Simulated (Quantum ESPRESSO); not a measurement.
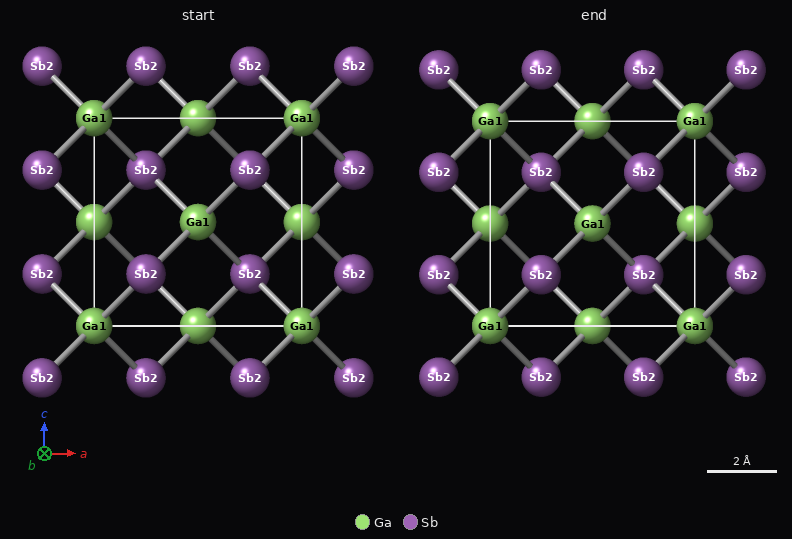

The structure of crystalline GaSb (a generated structure, set up in F-43m) before (left) and after (right) a relaxation, at one scale.

A ball-and-stick model of the conventional cell (4 times the calculation's cell), seen along the b axis. Lengths and directions refer to the drawn axes.

The run lets cell and atoms move.

These are results of Quantum ESPRESSO 7.5, Kohn-Sham DFT of a periodic cell, PBEsol, PseudoDojo 0.4.1 SR PBEsol standard, not measurements.

Input
```
&CONTROL
  calculation = 'vc-relax'
  prefix = 'pwscf'
  outdir = './tmp'
  pseudo_dir = './pseudo'
  tprnfor = .true.
  tstress = .true.
  disk_io = 'low'
  nstep = 40
  forc_conv_thr = 0.0004
  etot_conv_thr = 1d-05
/
&SYSTEM
  ibrav = 0
  nat = 2
  ntyp = 2
  ecutwfc = 80
  nbnd = 21
  occupations = 'smearing'
  smearing = 'gaussian'
  degauss = 0.00367493
/
&ELECTRONS
  conv_thr = 4d-10
  electron_maxstep = 120
  mixing_beta = 0.5
/
&IONS
  ion_dynamics = 'bfgs'
/
&CELL
  cell_dynamics = 'bfgs'
  press = 30
  press_conv_thr = 0.3
/
ATOMIC_SPECIES
Ga    69.7230 Ga.upf
Sb   121.7600 Sb.upf
CELL_PARAMETERS angstrom
   0.0000000000    3.0480000000    3.0480000000
   3.0480000000    0.0000000000    3.0480000000
   3.0480000000    3.0480000000    0.0000000000
ATOMIC_POSITIONS crystal
Ga     0.0000000000    0.0000000000    0.0000000000
Sb     0.2500000000    0.2500000000    0.2500000000
K_POINTS automatic
10 10 10 0 0 0
```

Command:
```bash
OMP_NUM_THREADS=1 pw.x -in pw.in > pw.out
```

What changed between the two?

The energy rises by 12.2 meV per atom in 4 geometry steps. With the target pressure of 3 GPa, the enthalpy E + pV changes by −10.2 meV per atom. All forces vanish by symmetry, so only the cell relaxes. The pressure goes from 0.38 to 3.00 GPa. The atoms keep their places relative to the cell (all moves are under 0.005 Å). The volume changes by −4.2 %, with a = b = c 6.096 → 6.009 Å (−1.4 %). Some distances before and after: Ga1–Sb2 2.640 → 2.602 Å. The space group stays F-43m (No. 216).

Cost: the PBEsol cell relaxation behind this (2 atoms in its input) took 4.7 min on one thread of Intel Xeon Platinum 8375C (Ice Lake). The host was shared with other jobs.
